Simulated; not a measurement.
Pu22+, configuration [Xe] 4f14 5d4. Method: scalar-relativistic Kohn-Sham, SCAN, spin-polarised, spherical densities, finite nucleus; open shells are filled with parallel spins first (spin-orbit coupling, left out, can overturn this in heavy ions); meta-GGA in the generalised Kohn-Sham scheme; Fermi nuclear charge, rms radius 5.8948 fm; computed with a radial shooting solver on a logarithmic mesh with Libxc functionals.

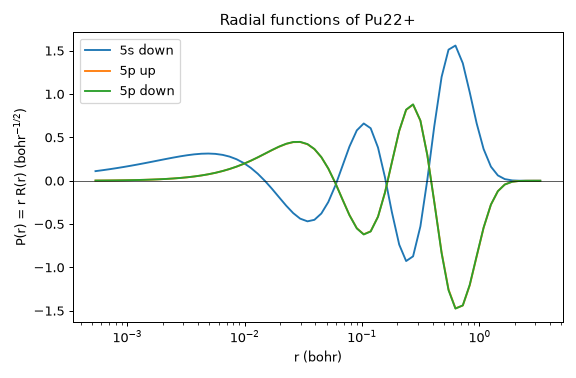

The figure shows P(r) = r R(r) for 5s down, 5p up, 5p down. 5s down: eigenvalue -807.68 eV, 4 radial nodes at r = 0.0148, 0.0613, 0.159, 0.358 bohr, <r> = 0.617 bohr, 90 % of the charge inside 0.864 bohr. 5p up: eigenvalue -691.74 eV, 3 radial nodes at r = 0.0579, 0.165, 0.389 bohr, <r> = 0.679 bohr, 90 % of the charge inside 0.953 bohr. 5p down: eigenvalue -683.44 eV, 3 radial nodes at r = 0.0579, 0.165, 0.388 bohr, <r> = 0.678 bohr, 90 % of the charge inside 0.951 bohr.

Timing: the calculation behind this took 0.28 s of wall time on one thread (processor not recorded).
